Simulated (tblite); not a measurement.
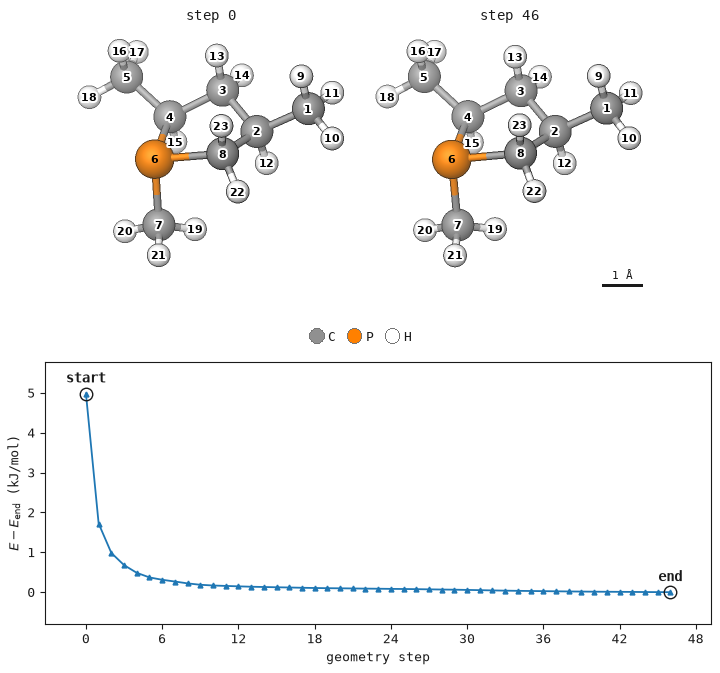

First and last geometry of a relaxation of C₇H₁₅P, with the history of the run. A ball-and-stick model, seen at a tilt.

These are results of GFN2-xTB geometry optimisation, gas phase (tblite 0.8.0), not measurements. 

Q: Read the history and describe the run.

A: It converged. H20 moves most after the best rigid fit: 0.075 Å. Largest moves by element: H 0.075 Å, C 0.031 Å, P 0.028 Å. Near-neighbour distances that change, for instance: C3–H13 1.110 → 1.093 Å, C4–P6 1.875 → 1.891 Å, P6–C7 1.840 → 1.855 Å, C2–H12 1.108 → 1.096 Å. Bond angles that change, for instance: H19–C7–H20 107.5° → 109.6°. The energy falls by 4.98 kJ/mol in 46 geometry steps.

```
step  E − E(0), kJ/mol
   0              0.00
   1             -3.26
   2             -4.00
   3             -4.31
   4             -4.50
   5             -4.61
   6             -4.67
   7             -4.72
   8             -4.76
   9             -4.80
  10             -4.82
  12             -4.84
  14             -4.85
  16             -4.87
  18             -4.88
  19             -4.88
  21             -4.89
  23             -4.90
  25             -4.90
  27             -4.91
  29             -4.92
  31             -4.93
  33             -4.95
  35             -4.95
  37             -4.96
  38             -4.97
  40             -4.97
  42             -4.98
  44             -4.98
  46             -4.98
```
